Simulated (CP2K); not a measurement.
# CH2NOSn (SMILES O=C=[N][SnH2]): levels of theory compared

We compute a comparison of 4 runs (UPBE/DZVP-MOLOPT-SR-GTH, AM1, PM3, PM6) of CH2NOSn. 

Program for the calculation: CP2K 2026.2.

3 further runs of the same task are left out: 1 that didn't finish, 2 set aside as unsound or not needed.

### 1 The structure to begin with

CH2NOSn has 6 atoms, charge 0, and is taken as a doublet. As SMILES, `O=C=[N][SnH2]`. The Sn4–H5 distance was set to 2.236 Å, away from the relaxed value.

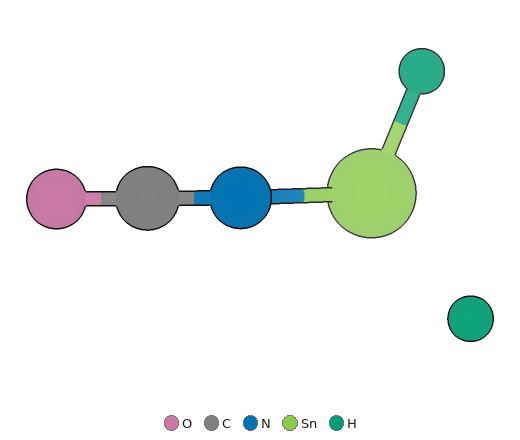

Viewed from a chosen angle; oxygen pink, carbon grey, nitrogen blue, tin green, hydrogen teal.

### 2 The energy at UPBE/DZVP-MOLOPT-SR-GTH (core potential) (run 1)

Input file mol.inp:

```
&GLOBAL
    PROJECT mol
    RUN_TYPE ENERGY
    PRINT_LEVEL MEDIUM
&END GLOBAL
&FORCE_EVAL
    METHOD Quickstep
    &DFT
        BASIS_SET_FILE_NAME BASIS_MOLOPT
        POTENTIAL_FILE_NAME GTH_POTENTIALS
        CHARGE 0
        MULTIPLICITY 2
        UNRESTRICTED_KOHN_SHAM T
        &QS
            METHOD GPW
            EPS_DEFAULT 1.0E-10
        &END QS
        &MGRID
            CUTOFF 400
            REL_CUTOFF 50
            NGRIDS 4
        &END MGRID
        ! isolated system
        &POISSON
            PERIODIC NONE
            POISSON_SOLVER MULTIPOLE
        &END POISSON
        ! SCF settings
        &SCF
            SCF_GUESS ATOMIC
            EPS_SCF 1.0E-06
            MAX_SCF 50
            &OT ON
                MINIMIZER DIIS
                PRECONDITIONER FULL_ALL
            &END OT
            &OUTER_SCF
                EPS_SCF 1.0E-06
                MAX_SCF 5
            &END OUTER_SCF
        &END SCF
        ! functional
        &XC
            &XC_FUNCTIONAL PBE
            &END XC_FUNCTIONAL
        &END XC
        &PRINT
            &MOMENTS
                PERIODIC F
                REFERENCE COM
                MAX_MOMENT 1
            &END MOMENTS
            &MO_CUBES
                NLUMO 1
                NHOMO -1
                WRITE_CUBE F
            &END MO_CUBES
            &HIRSHFELD OFF
            &END HIRSHFELD
        &END PRINT
    &END DFT
    &SUBSYS
        &CELL
            ABC [angstrom] 10.2 10.8 10.7
            PERIODIC NONE
        &END CELL
        &COORD
            O      1.392116    -2.361628     1.652683
            C      0.891216    -1.433128     1.149983
            N      0.430416    -0.449128     0.640983
            Sn    -1.246684     0.294572    -0.224317
            H     -0.474600     1.299100    -2.067100
            H     -1.841284     1.427172     0.927883
        &END COORD
        &TOPOLOGY
            &CENTER_COORDINATES
            &END CENTER_COORDINATES
        &END TOPOLOGY
        &KIND O
            BASIS_SET DZVP-MOLOPT-SR-GTH-q6
            POTENTIAL GTH-PBE-q6
        &END KIND
        &KIND C
            BASIS_SET DZVP-MOLOPT-SR-GTH-q4
            POTENTIAL GTH-PBE-q4
        &END KIND
        &KIND N
            BASIS_SET DZVP-MOLOPT-SR-GTH-q5
            POTENTIAL GTH-PBE-q5
        &END KIND
        &KIND Sn
            BASIS_SET DZVP-MOLOPT-SR-GTH-q4
            POTENTIAL GTH-PBE-q4
        &END KIND
        &KIND H
            BASIS_SET DZVP-MOLOPT-SR-GTH-q1
            POTENTIAL GTH-PBE-q1
        &END KIND
    &END SUBSYS
&END FORCE_EVAL
```

The run is started by

```
$ OMP_NUM_THREADS=1 cp2k.psmp mol.inp > mol.out
```

Standard output:

```text
CP2K| version string:                                       CP2K version 2026.2
[...]
 GLOBAL| Method name                                                        CP2K
[...]
 GLOBAL| Run type                                                         ENERGY
[...]
 DFT| Spin unrestricted (spin-polarized) Kohn-Sham calculation               UKS
 DFT| Multiplicity                                                             2
[...]
 DFT| Charge                                                                   0
[...]
 FUNCTIONAL| PBE:
 QS| Method:                                                                 GPW
[...]
 QS| Density cutoff [a.u.]:                                                200.0
[...]
 QS| Relative density cutoff [a.u.]:                                        25.0
[...]
                             - Atoms:                                          6
[...]
                             - Spherical basis functions:                     62
[...]
 Number of electrons:                                                         11
[...]
     1 OT DIIS     0.15E+00    2.2     0.11558045       -33.6695068534 -3.37E+01
[...]
    44 OT DIIS     0.15E+00    2.5     0.00000092       -36.2066528570 -5.23E-10
  *** SCF run converged in    44 steps ***
[...]
  Overlap energy of the core charge distribution:               0.00000430535236
  Self energy of the core charge distribution:                -89.99313989280537
  Core Hamiltonian energy:                                     25.78993416830689
  Hartree energy:                                              37.36498426709016
  Exchange-correlation energy:                                 -9.36843570497096
  Total energy:                                               -36.20665285702692
[...]
                     Mulliken Population Analysis
 #  Atom  Element  Kind  Atomic population (alpha,beta) Net charge  Spin moment
       1     O        1         3.092827     3.059398    -0.152225     0.033429
       2     C        2         1.803768     1.786678     0.409555     0.017090
       3     N        3         2.833289     2.802072    -0.635361     0.031217
       4     Sn       4         2.252457     1.612868     0.134675     0.639589
       5     H        5         0.518649     0.320557     0.160794     0.198092
       6     H        5         0.499010     0.418427     0.082562     0.080583
 # Total charge and spin       11.000000    10.000000    -0.000000     1.000000
[...]
  Dipole moment [Debye]
    X= -0.2517975E+01 Y=  0.1484711E+01 Z= -0.1059923E+01  Total=      3.1093409
[...]
 HOMO - LUMO gap [eV] :    2.284644
 ENERGY| Total FORCE_EVAL ( QS ) energy [hartree]            -36.206652857026924
[...]
```

Run time: 1.8 min. Hardware: 1 thread of Arm Neoverse V2, shared host; peak memory 1.1 GiB.

### 3 The energy at AM1 (run 2)

Input file gas.inp:

```
&FORCE_EVAL
    METHOD QUICKSTEP
    &DFT
        MULTIPLICITY 2
        UNRESTRICTED_KOHN_SHAM T
        &QS
            METHOD AM1
            EPS_DEFAULT 1.0E-10
            &SE
                &COULOMB
                    CUTOFF [angstrom] 50
                    RC_RANGE [angstrom] 0
                &END COULOMB
                &EXCHANGE
                    CUTOFF [angstrom] 50
                    RC_RANGE [angstrom] 0
                &END EXCHANGE
            &END SE
        &END QS
        &POISSON
            PERIODIC NONE
            POISSON_SOLVER ANALYTIC
        &END POISSON
        &SCF
            SCF_GUESS ATOMIC
            EPS_SCF 1.0E-07
            MAX_SCF 50
            &OT
                MINIMIZER DIIS
                PRECONDITIONER FULL_ALL
            &END OT
            &OUTER_SCF
                EPS_SCF 1.0E-07
                MAX_SCF 8
            &END OUTER_SCF
        &END SCF
        &PRINT
            &MOMENTS
                PERIODIC F
                REFERENCE COM
                MAX_MOMENT 1
            &END MOMENTS
            &MO_CUBES
                NLUMO 5
                NHOMO -1
                WRITE_CUBE F
            &END MO_CUBES
            &HIRSHFELD OFF
            &END HIRSHFELD
        &END PRINT
    &END DFT
    &SUBSYS
        &CELL
            ABC 13.2 13.8 13.7
            PERIODIC NONE
        &END CELL
        &COORD
            O      8.216700     5.005600     8.709892
            C      7.715800     5.934100     8.207192
            N      7.255000     6.918100     7.698192
            Sn     5.577900     7.661800     6.832892
            H      6.349984     8.666328     4.990108
            H      4.983300     8.794400     7.985091
        &END COORD
    &END SUBSYS
&END FORCE_EVAL

&GLOBAL
    PROJECT_NAME gas
    RUN_TYPE ENERGY
    PRINT_LEVEL MEDIUM
&END GLOBAL
```

The run is started by

```
$ OMP_NUM_THREADS=1 cp2k.psmp -i gas.inp > gas.out 2>&1
```

Standard output:

```text
CP2K| version string:                                       CP2K version 2026.2
[...]
 GLOBAL| Method name                                                        CP2K
[...]
 GLOBAL| Run type                                                         ENERGY
[...]
                             - Atoms:                                          6
[...]
                             - Spherical basis functions:                     18
[...]
 Number of electrons:                                                         11
[...]
     1 OT DIIS     0.15E+00    0.0     0.23898795       -24.0686319918 -2.41E+01
[...]
    13 OT DIIS     0.15E+00    0.0     0.00000010       -28.0413027212 -2.27E-12
  *** SCF run converged in    13 steps ***
  Core-core repulsion energy [eV]:                           1021.46715519802001
  Core Hamiltonian energy [eV]:                             -1233.99857517436772
  Two-electron integral energy [eV]:                        -1101.02246441630336
  Electronic energy [eV]:                                   -1784.50980738251951
  Total energy [eV]:                                         -763.04265218449939
  Atomic reference energy [eV]:                               765.34762289508728
  Heat of formation [kcal/mol]:                                53.15389153401009
[...]
 SE_DIPOLE| Moment [Debye]          3.25979967      -1.12690862       2.27227583
 SE_DIPOLE| Derivative [a.u.]       0.00000000       0.00000000       0.00000000
 *** WARNING in qs_scf_post_se.F:140 :: Printing of MO cube files not ***
 *** implemented for Semi-Empirical method.                           ***
 ENERGY| Total FORCE_EVAL ( QS ) energy [hartree]            -28.041302721201088
[...]
```

Wall time 0.88 s (1 thread of Arm Neoverse V2, shared host).

### 4 A single-point energy at PM3 (run 3)

Input file molecule.xyz:

```xyz
6

O      1.392116    -2.361628     1.652683
C      0.891216    -1.433128     1.149983
N      0.430416    -0.449128     0.640983
Sn    -1.246684     0.294572    -0.224317
H     -0.474600     1.299100    -2.067100
H     -1.841284     1.427172     0.927883
```

Input file molecule.inp:

```
&global
    project_name molecule
    run_type ENERGY
    print_level MEDIUM
&end

&force_eval
    method Quickstep
    &dft
        multiplicity 2
        uks T
        &qs
            method PM3
            eps_default 1.0E-10
            &se
                &coulomb
                    cutoff [angstrom] 50
                    rc_range [angstrom] 0
                &end
                &exchange
                    cutoff [angstrom] 50
                    rc_range [angstrom] 0
                &end
            &end
        &end
        &poisson
            periodic NONE
            poisson_solver ANALYTIC
        &end
        # self-consistent field
        &scf
            scf_guess ATOMIC
            eps_scf 1.0E-06
            max_scf 150
            added_mos 2
            &diagonalization
                algorithm STANDARD
            &end
            &mixing
                method DIRECT_P_MIXING
                alpha 0.4
            &end
        &end
        # extra output
        &print
            &moments
                periodic F
                reference COM
                max_moment 1
            &end
            &mo ON
                energies T
                occupation_numbers T
                ndigits 6
                &each
                    qs_scf 0
                &end
                add_last NUMERIC
            &end
            &hirshfeld OFF
            &end
        &end
    &end
    # atoms, cell and kinds
    &subsys
        &cell
            abc 11.2 11.8 11.7
            periodic NONE
        &end
        &topology
            coord_file_name molecule.xyz
            coord_file_format XYZ
            &center_coordinates
            &end
        &end
    &end
&end
```

The run is started by

```
$ OMP_NUM_THREADS=1 cp2k.psmp -i molecule.inp > molecule.out 2>&1
```

Standard output:

```text
CP2K| version string:                                       CP2K version 2026.2
[...]
 GLOBAL| Method name                                                        CP2K
[...]
 GLOBAL| Run type                                                         ENERGY
[...]
                             - Atoms:                                          6
[...]
                             - Spherical basis functions:                     18
[...]
 Number of electrons:                                                         11
[...]
     1 P_Mix/Diag. 0.40E+00    0.0     0.37530654       -20.5783621236 -2.06E+01
[...]
    30 DIIS/Diag.  0.12E-06    0.0     0.00000045       -25.1314402422 -1.09E-12
  *** SCF run converged in    30 steps ***
  Core-core repulsion energy [eV]:                           1005.96469175776895
  Core Hamiltonian energy [eV]:                             -1089.02061831888500
  Two-electron integral energy [eV]:                        -1201.61068147713490
  Electronic energy [eV]:                                   -1689.82595905745256
  Total energy [eV]:                                         -683.86126729968362
  Atomic reference energy [eV]:                               685.76327789508719
  Heat of formation [kcal/mol]:                                43.86140978721418
[...]
 SE_DIPOLE| Moment [Debye]          2.19843619      -0.97086564       1.00706131
 SE_DIPOLE| Derivative [a.u.]       0.00000000       0.00000000       0.00000000
 ENERGY| Total FORCE_EVAL ( QS ) energy [hartree]            -25.131440242239442
[...]
```

Run time: 0.24 s. Hardware: 1 thread of Arm Neoverse V2, shared host.

### 5 A single-point energy at PM6 (run 4)

Input file gas.inp:

```
&GLOBAL
    PROJECT gas
    RUN_TYPE ENERGY
    PRINT_LEVEL MEDIUM
&END GLOBAL
&FORCE_EVAL
    METHOD QUICKSTEP
    &DFT
        CHARGE 0
        MULTIPLICITY 2
        LSD T
        &QS
            METHOD PM6
            EPS_DEFAULT 1.0E-10
            &SE
                &COULOMB
                    CUTOFF [angstrom] 50
                    RC_RANGE [angstrom] 0
                &END COULOMB
                &EXCHANGE
                    CUTOFF [angstrom] 50
                    RC_RANGE [angstrom] 0
                &END EXCHANGE
            &END SE
        &END QS
        &POISSON
            PERIODIC NONE
            POISSON_SOLVER ANALYTIC
        &END POISSON
        &SCF
            SCF_GUESS ATOMIC
            EPS_SCF 1.0E-07
            MAX_SCF 80
            &DIAGONALIZATION
                ALGORITHM STANDARD
            &END DIAGONALIZATION
            &MIXING
                METHOD DIRECT_P_MIXING
                ALPHA 0.4
            &END MIXING
        &END SCF
        &PRINT
            &MOMENTS
                PERIODIC F
                REFERENCE COM
                MAX_MOMENT 1
            &END MOMENTS
            &MO ON
                ENERGIES T
                OCCUPATION_NUMBERS T
                NDIGITS 6
                &EACH
                    QS_SCF 0
                &END EACH
                ADD_LAST NUMERIC
            &END MO
            &HIRSHFELD OFF
            &END HIRSHFELD
        &END PRINT
    &END DFT
    &SUBSYS
        &CELL
            ABC [angstrom] 11.2 11.8 11.7
            PERIODIC NONE
        &END CELL
        &COORD
            UNIT bohr
            O      2.6307180    -4.4628301     3.1231182
            C      1.6841542    -2.7082194     2.1731529
            N      0.8133684    -0.8487289     1.2112823
            Sn    -2.3558913     0.5566604    -0.4238977
            H     -0.8968640     2.4549432    -3.9062529
            H     -3.4795225     2.6969642     1.7534447
        &END COORD
        &TOPOLOGY
            &CENTER_COORDINATES
            &END CENTER_COORDINATES
        &END TOPOLOGY
    &END SUBSYS
&END FORCE_EVAL
```

The run is started by

```
$ OMP_NUM_THREADS=1 cp2k.psmp -i gas.inp -o gas.out
```

Standard output:

```text
CP2K| version string:                                       CP2K version 2026.2
[...]
 GLOBAL| Method name                                                        CP2K
[...]
 GLOBAL| Run type                                                         ENERGY
[...]
                             - Atoms:                                          6
[...]
                             - Spherical basis functions:                     18
[...]
 Number of electrons:                                                         11
[...]
     1 P_Mix/Diag. 0.40E+00    0.0     0.44966685       -20.7501124655 -2.08E+01
[...]
    36 DIIS/Diag.  0.91E-07    0.0     0.00000010       -25.3984499809 -1.60E-13
  *** SCF run converged in    36 steps ***
  Core-core repulsion energy [eV]:                            997.13173967961143
  Core Hamiltonian energy [eV]:                             -1122.40614630379946
  Two-electron integral energy [eV]:                        -1131.70513033399811
  Electronic energy [eV]:                                   -1688.25871147079852
  Total energy [eV]:                                         -691.12697179118709
  Atomic reference energy [eV]:                               693.65652989508726
  Heat of formation [kcal/mol]:                                58.33300027027075
[...]
 SE_DIPOLE| Moment [Debye]          3.39780278      -2.78338453       1.33942514
 SE_DIPOLE| Derivative [a.u.]       0.00000000       0.00000000       0.00000000
 ENERGY| Total FORCE_EVAL ( QS ) energy [hartree]            -25.398449980876933
[...]
```

It took 0.26 s on 1 thread of Arm Neoverse V2, shared host.

### 6 All runs side by side

```csv
run,level,core potential,scheme,energy (Eh),dipole moment (D),HOMO energy (eV),wall time
1,UPBE/DZVP-MOLOPT-SR-GTH (core potential),GTH-PBE,GPW,-36.206653,3.11,-5.66,1.8 min
2,AM1,–,–,-28.041303,4.13,–,0.88 s
3,PM3,–,–,-25.131440,2.61,-9.44,0.24 s
4,PM6,–,–,-25.398450,4.59,-8.17,0.26 s
```

### 7 What came out

```
                                 quantity          value
                      run 4: total energy   -25.39845 Eh
                     run 4: dipole moment         4.59 D
run 4: HOMO energy (highest over α and β)       -8.17 eV
                 run 4: heat of formation  58.3 kcal/mol
```

In words: The dipole moment (its size) runs from 2.61 D (PM3) to 4.59 D (PM6). Force-field and semi-empirical energies have zeros of their own, so their totals don't compare. All runs together took 1.9 min, the longest 1.8 min.
